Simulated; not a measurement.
# Work function of Mo(100) under K

PBE in the unnamed code; the work function is that of the covered face.

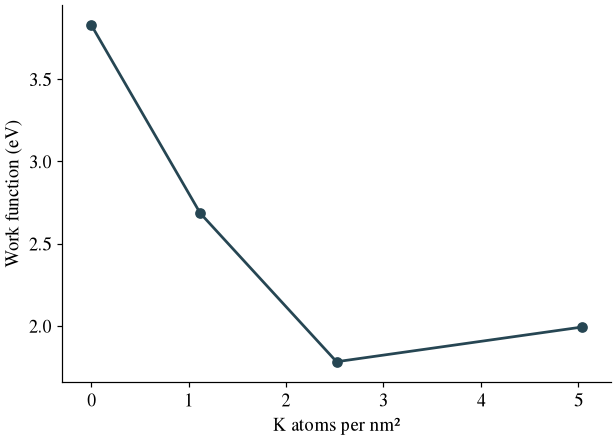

The clean face has 3.83 eV. With K the work function falls to 1.78 eV at 2.5 per nm², and then rises again to 1.99 eV. The change per atom is largest for the thinnest layers; as the atoms come closer their dipoles weaken each other. K was placed in hollows in every run. Whether layers this dense form on the real surface, or with other sites, isn't tested.

Unless a measurement is named, the values are calculated.

Measured cost of this study's runs, whether or not they are used above (unnamed code, PBE, cutoff 420 eV), all on 4 threads of Arm Neoverse V1, shared host:

| run | formula | atoms | k-mesh | wall time |
| --- | --- | --- | --- | --- |
| relaxation of atoms | Mo | 4 | 12×12×1 | 20 s |
| relaxation of atoms | KMo36 | 37 | 4×4×1 | 39 min |
| relaxation of atoms and DOS | KMo16 | 17 | 6×6×1 | 4.8 min |
| relaxation of atoms and DOS | KMo8 | 18 | 6×6×1 | 2.4 min |
